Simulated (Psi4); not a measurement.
**Interaction calculation, with input and output: C₂H₅AlF₂O (part 1 of 2)**

- system: C₂H₅AlF₂O, SMILES FCF.[CH3][Al]=[O]
- method: SAPT0/cc-pVDZ, RHF (Psi4 1.11)

The geometry comes from this level: GFN2-xTB.

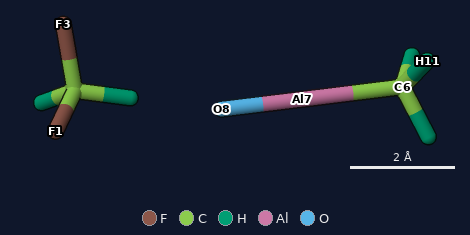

Fig. 1: The structure (stick view, seen at a tilt; atoms are numbered from 1 in the order of the input). Sticks mark near contacts.

**Results in brief**

- outcome: converged
- SCF energy: −594.289170 hartree
- basis functions: 113
- hardware: 1 thread of Intel Xeon @ 2.50GHz (Skylake/Cascade Lake), 189 GiB of memory available, shared host
- wall time: 30 s
- peak memory: 0.32 GiB

**Input file (calc.dat)**
```
memory 1600 MB

molecule geom {
  0 1
  F     -0.798920     2.714660     2.780350
  C     -0.252940     2.743080     1.544760
  F      1.032160     3.138390     1.679880
  H     -0.279010     1.734460     1.108540
  H     -0.786290     3.492680     0.945560
  --
  0 1
  C      0.342510    -2.943710    -1.651780
  Al    -0.099950    -1.194410    -0.804700
  O     -0.447000     0.184390    -0.139040
  H      0.722210    -2.801320    -2.669190
  H     -0.541230    -3.587860    -1.712380
  H      1.108460    -3.480340    -1.081990
  symmetry c1
  no_reorient
  no_com
}

set basis cc-pVDZ
set scf_type df
set freeze_core true

energy('sapt0')
print_variables()
```

Launched with:
```bash
psi4 -i calc.dat -o calc.out -n 1
```

**What the program printed**
```
Psi4 1.11 release

   => Loading Basis Set <=

    Name: CC-PVDZ
    Role: ORBITAL
    Keyword: BASIS

   => Loading Basis Set <=

    Name: CC-PVDZ
    Role: ORBITAL
    Keyword: BASIS

  //>>>>>>>>>>>>>>>>>>>>>>>>>>>>>>>>>>>//
  //              Dimer HF             //
  //<<<<<<<<<<<<<<<<<<<<<<<<<<<<<<<<<<<//

   => Loading Basis Set <=

    Name: CC-PVDZ
    Role: ORBITAL
    Keyword: BASIS

         ---------------------------------------------------------
                                   SCF
                              RHF Reference
                        1 Threads,   1525 MiB Core
         ---------------------------------------------------------

  ==> Geometry <==

    Molecular point group: c1
    Full point group: C1

    Geometry (in Angstrom), charge = 0, multiplicity = 1:

       Center              X                  Y                   Z               Mass
    ------------   -----------------  -----------------  -----------------  -----------------
         F           -0.798920000000     2.714660000000     2.780350000000    18.998403162730
         C           -0.252940000000     2.743080000000     1.544760000000    12.000000000000
         F            1.032160000000     3.138390000000     1.679880000000    18.998403162730
         H           -0.279010000000     1.734460000000     1.108540000000     1.007825032230
         H           -0.786290000000     3.492680000000     0.945560000000     1.007825032230
         C            0.342510000000    -2.943710000000    -1.651780000000    12.000000000000
         AL          -0.099950000000    -1.194410000000    -0.804700000000    26.981538530000
         O           -0.447000000000     0.184390000000    -0.139040000000    15.994914619570
         H            0.722210000000    -2.801320000000    -2.669190000000     1.007825032230
         H           -0.541230000000    -3.587860000000    -1.712380000000     1.007825032230
         H            1.108460000000    -3.480340000000    -1.081990000000     1.007825032230

  Running in c1 symmetry.

  Rotational constants: A =      0.27906  B =      0.01884  C =      0.01813 [cm^-1]
  Rotational constants: A =   8366.13222  B =    564.66152  C =    543.40726 [MHz]
  Nuclear repulsion =  246.209517234218197

  Charge       = 0
  Multiplicity = 1
  Electrons    = 56
  Nalpha       = 28
  Nbeta        = 28

  ==> Algorithm <==

  SCF Algorithm Type is DF.
  DIIS enabled.
  MOM disabled.
  Fractional occupation disabled.
  Guess Type is SAD.
  Energy threshold   = 1.00e-08
  Density threshold  = 1.00e-08
  Integral threshold = 1.00e-12

  ==> Primary Basis <==

  Basis Set: CC-PVDZ
    Blend: CC-PVDZ
    Number of shells: 53
    Number of basis functions: 113
    Number of Cartesian functions: 119
    Spherical Harmonics?: true
    Max angular momentum: 2

   => Loading Basis Set <=

    Name: (CC-PVDZ AUX)
    Role: JKFIT
    Keyword: DF_BASIS_SCF

  ==> Integral Setup <==

  DFHelper Memory: AOs need 0.049 GiB; user supplied 1.118 GiB.
  SCF_SUBTYPE=INCORE selected. In-core MEM_DF algorithm will be used.
  Using in-core AOs.

  ==> MemDFJK: Density-Fitted J/K Matrices <==

    J tasked:                   Yes
    K tasked:                   Yes
    wK tasked:                   No
    Memory [MiB]:              1144
    Algorithm:                 Core
    Schwarz Cutoff:           1E-12
    Mask sparsity (%):      18.2473
    Fitting Condition:        1E-10

   => Auxiliary Basis Set <=

  Basis Set: (CC-PVDZ AUX)
    Blend: CC-PVDZ-JKFIT
    Number of shells: 201
    Number of basis functions: 577
    Number of Cartesian functions: 660
    Spherical Harmonics?: true
    Max angular momentum: 3

  Minimum eigenvalue in the overlap matrix is 9.6759598598E-03.
  Reciprocal condition number of the overlap matrix is 1.9009985225E-03.
    Using symmetric orthogonalization.

  ==> Pre-Iterations <==

  SCF Guess: Superposition of Atomic Densities via on-the-fly atomic UHF (no occupation information).

   -------------------------
    Irrep   Nso     Nmo
   -------------------------
     A        113     113
   -------------------------
    Total     113     113
   -------------------------

  ==> Iterations <==

                           Total Energy        Delta E     RMS |[F,P]|

   @DF-RHF iter SAD:  -592.49563844009936   -5.92496e+02   0.00000e+00
   @DF-RHF iter   1:  -593.98430339492609   -1.48866e+00   7.07093e-03 ADIIS/DIIS
   @DF-RHF iter   2:  -594.01111512098055   -2.68117e-02   7.17399e-03 ADIIS/DIIS
   @DF-RHF iter   3:  -594.28297973390238   -2.71865e-01   9.50577e-04 ADIIS/DIIS
   @DF-RHF iter   4:  -594.28855772767065   -5.57799e-03   2.60202e-04 ADIIS/DIIS
   @DF-RHF iter   5:  -594.28913227057683   -5.74543e-04   5.21457e-05 DIIS
   @DF-RHF iter   6:  -594.28916550236988   -3.32318e-05   1.87929e-05 DIIS
   @DF-RHF iter   7:  -594.28916926721513   -3.76485e-06   5.04338e-06 DIIS
   @DF-RHF iter   8:  -594.28916979100984   -5.23795e-07   1.50562e-06 DIIS
   @DF-RHF iter   9:  -594.28916984768568   -5.66758e-08   6.41201e-07 DIIS
   @DF-RHF iter  10:  -594.28916986090235   -1.32167e-08   2.00447e-07 DIIS
   @DF-RHF iter  11:  -594.28916986226648   -1.36413e-09   6.11858e-08 DIIS
   @DF-RHF iter  12:  -594.28916986236970   -1.03228e-10   1.19488e-08 DIIS
   @DF-RHF iter  13:  -594.28916986237220   -2.50111e-12   2.71757e-09 DIIS
  Energy and wave function converged.

  ==> Post-Iterations <==

    Orbital Energies [Eh]
    ---------------------

    Doubly Occupied:

       1A    -58.500077     2A    -26.259753     3A    -26.259283
       4A    -20.479088     5A    -11.344880     6A    -11.272969
       7A     -4.922142     8A     -3.235478     9A     -3.235474
      10A     -3.234560    11A     -1.614313    12A     -1.551077
      13A     -1.180143    14A     -0.977339    15A     -0.912121
      16A     -0.722767    17A     -0.715834    18A     -0.701676
      19A     -0.612823    20A     -0.598085    21A     -0.597993
      22A     -0.575307    23A     -0.567086    24A     -0.529235
      25A     -0.483957    26A     -0.437426    27A     -0.414179
      28A     -0.412214

    Virtual:

      29A      0.049698    30A      0.077321    31A      0.078126
      32A      0.171578    33A      0.213257    34A      0.213539
      35A      0.243391    36A      0.292584    37A      0.321428
      38A      0.339130    39A      0.344926    40A      0.366110
      41A      0.388530    42A      0.402653    43A      0.406910
      44A      0.460371    45A      0.515721    46A      0.517140
      47A      0.537937    48A      0.702977    49A      0.704944
      50A      0.728003    51A      0.746337    52A      0.756895
      53A      0.792122    54A      0.841026    55A      0.842333
      56A      0.842496    57A      0.895282    58A      0.927430
      59A      1.063808    60A      1.176690    61A      1.220516
      62A      1.258900    63A      1.260252    64A      1.287388
      65A      1.315042    66A      1.376749    67A      1.433415
      68A      1.447426    69A      1.460726    70A      1.591042
      71A      1.601037    72A      1.629116    73A      1.638620
      74A      1.668070    75A      1.691553    76A      1.764868
      77A      1.860075    78A      1.861451    79A      1.894120
      80A      1.932929    81A      1.933495    82A      1.986033
      83A      1.998915    84A      2.095783    85A      2.118754
      86A      2.161603    87A      2.187892    88A      2.321904
      89A      2.348725    90A      2.348930    91A      2.369143
      92A      2.571127    93A      2.709046    94A      2.721536
      95A      2.740122    96A      2.740216    97A      2.780461
      98A      2.966776    99A      3.054580   100A      3.056419
     101A      3.155250   102A      3.161504   103A      3.419555
     104A      4.009781   105A      4.018139   106A      4.026242
     107A      4.061743   108A      4.066780   109A      4.287025
     110A      4.379495   111A      4.437515   112A      4.534848
     113A      4.560482

    Final Occupation by Irrep:
              A
    DOCC [    28 ]
    NA   [    28 ]
    NB   [    28 ]

  @DF-RHF Final Energy:  -594.28916986237220

   => Energetics <=

    Nuclear Repulsion Energy =            246.2095172342181968
    One-Electron Energy =               -1316.3028135618717442
    Two-Electron Energy =                 475.8041264652814561
    Total Energy =                       -594.2891698623722050

Computation Completed

Properties will be evaluated at   0.000000,   0.000000,   0.000000 [a0]

Properties computed using the SCF density matrix

 Multipole Moments:

 ------------------------------------------------------------------------------------
     Multipole            Electronic (a.u.)      Nuclear  (a.u.)        Total (a.u.)
 ------------------------------------------------------------------------------------

 L = 1.  Multiply by 2.5417464519 to convert [e a0] to [Debye]
 Dipole X            :          3.9541372           -3.8070989            0.1470382
 Dipole Y            :        -64.7150705           61.9434838           -2.7715866
 Dipole Z            :        -48.3604513           46.3305477           -2.0299036
 Magnitude           :                                                    3.4385784

 ------------------------------------------------------------------------------------

	total time  =          8 seconds =       0.13 minutes

  //>>>>>>>>>>>>>>>>>>>>>>>>>>>>>>>>>>>//
  //            Monomer A HF           //
  //<<<<<<<<<<<<<<<<<<<<<<<<<<<<<<<<<<<//

  ==> Geometry <==

    Molecular point group: c1
    Full point group: C1

    Geometry (in Angstrom), charge = 0, multiplicity = 1:

       Center              X                  Y                   Z               Mass
    ------------   -----------------  -----------------  -----------------  -----------------
         F           -0.798920000000     2.714660000000     2.780350000000    18.998403162730
         C           -0.252940000000     2.743080000000     1.544760000000    12.000000000000
         F            1.032160000000     3.138390000000     1.679880000000    18.998403162730
         H           -0.279010000000     1.734460000000     1.108540000000     1.007825032230
         H           -0.786290000000     3.492680000000     0.945560000000     1.007825032230
      Gh(C)           0.342510000000    -2.943710000000    -1.651780000000    12.000000000000
      Gh(AL)         -0.099950000000    -1.194410000000    -0.804700000000    26.981538530000
      Gh(O)          -0.447000000000     0.184390000000    -0.139040000000    15.994914619570
      Gh(H)           0.722210000000    -2.801320000000    -2.669190000000     1.007825032230
      Gh(H)          -0.541230000000    -3.587860000000    -1.712380000000     1.007825032230
      Gh(H)           1.108460000000    -3.480340000000    -1.081990000000     1.007825032230

  Running in c1 symmetry.

  Rotational constants: A =      0.27906  B =      0.01884  C =      0.01813 [cm^-1]
  Rotational constants: A =   8366.13222  B =    564.66152  C =    543.40726 [MHz]
  Nuclear repulsion =   77.574497499161708

  Charge       = 0
  Multiplicity = 1
  Electrons    = 26
  Nalpha       = 13
  Nbeta        = 13

  ==> Iterations <==

                           Total Energy        Delta E     RMS |[F,P]|

   @DF-RHF iter SAD:  -237.30448410733032   -2.37304e+02   0.00000e+00
   @DF-RHF iter   1:  -237.86579510925907   -5.61311e-01   2.93969e-03 ADIIS/DIIS
   @DF-RHF iter   2:  -237.90058307379951   -3.47880e-02   1.57957e-03 ADIIS/DIIS
   @DF-RHF iter   3:  -237.91078212262002   -1.01990e-02   2.32087e-04 ADIIS/DIIS
   @DF-RHF iter   4:  -237.91120227478984   -4.20152e-04   4.72574e-05 DIIS
   @DF-RHF iter   5:  -237.91122273697161   -2.04622e-05   1.31803e-05 DIIS
   @DF-RHF iter   6:  -237.91122508489670   -2.34793e-06   3.38098e-06 DIIS
   @DF-RHF iter   7:  -237.91122525770896   -1.72812e-07   5.13214e-07 DIIS
   @DF-RHF iter   8:  -237.91122526113799   -3.42902e-09   5.05933e-08 DIIS
   @DF-RHF iter   9:  -237.91122526116345   -2.54659e-11   1.52937e-08 DIIS
   @DF-RHF iter  10:  -237.91122526116476   -1.30740e-12   3.92822e-09 DIIS
  Energy and wave function converged.

  ==> Post-Iterations <==

    Final Occupation by Irrep:
              A
    DOCC [    13 ]
    NA   [    13 ]
    NB   [    13 ]

  @DF-RHF Final Energy:  -237.91122526116476

   => Energetics <=

    Nuclear Repulsion Energy =             77.5744974991617084
    One-Electron Energy =                -485.0729565146189657
    Two-Electron Energy =                 169.5872337542924697
    Total Energy =                       -237.9112252611647591

Computation Completed

Properties will be evaluated at   0.000000,   0.000000,   0.000000 [a0]

Properties computed using the SCF density matrix

 Multipole Moments:

 ------------------------------------------------------------------------------------
     Multipole            Electronic (a.u.)      Nuclear  (a.u.)        Total (a.u.)
 ------------------------------------------------------------------------------------

 L = 1.  Multiply by 2.5417464519 to convert [e a0] to [Debye]
 Dipole X            :          0.5083062           -0.9142117           -0.4059055
 Dipole Y            :       -140.7286186          140.5258361           -0.2027825
 Dipole Z            :        -98.0067726           97.2542448           -0.7525278
 Magnitude           :                                                    0.8787366

 ------------------------------------------------------------------------------------

	total time  =          4 seconds =       0.07 minutes

  //>>>>>>>>>>>>>>>>>>>>>>>>>>>>>>>>>>>//
  //            Monomer B HF           //
  //<<<<<<<<<<<<<<<<<<<<<<<<<<<<<<<<<<<//

  ==> Geometry <==

    Molecular point group: c1
    Full point group: C1

    Geometry (in Angstrom), charge = 0, multiplicity = 1:
```
